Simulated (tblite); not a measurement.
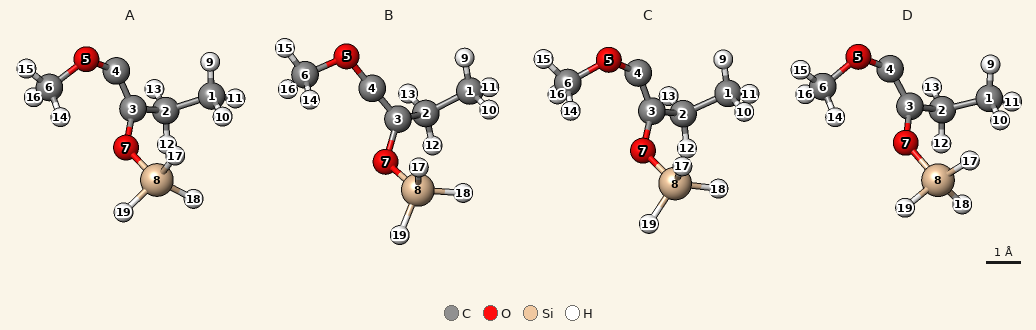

4 geometries from one relaxation of C5H11O2Si (multiplicity 2), in shuffled order. The picture is a ball-and-stick view, seen at a tilt.

Computed with GFN2-xTB geometry optimisation, gas phase in tblite 0.8.0. 

**Order the frames from highest to lowest energy.**

B, C, A, D. They are steps 0, 37, 99, 163, at +0.805 eV, +0.063 eV, +0.018 eV relative to the last. After 163 geometry steps the energy has fallen by 0.805 eV. H17 moves most after the best rigid fit: 1.10 Å. Largest moves by element: H 1.10 Å, O 0.71 Å, C 0.64 Å, Si 0.30 Å. Some distances before and after: O7–Si8 1.675 → 1.617 Å, C4–O5 1.342 → 1.312 Å, C3–C4 1.300 → 1.324 Å, Si8–H19 1.480 → 1.457 Å. Among the angles between lasting bonds that change: C3–C4–O5 178.4° → 136.0°, C3–O7–Si8 117.6° → 137.0°, O7–Si8–H19 109.0° → 99.3°.

Time and hardware: the GFN2-xTB geometry optimisation behind this (19 atoms in its input) needed 1.8 s of wall time on one thread of Arm Neoverse N1, with a peak memory of 0.18 GiB. The host was shared with other jobs.
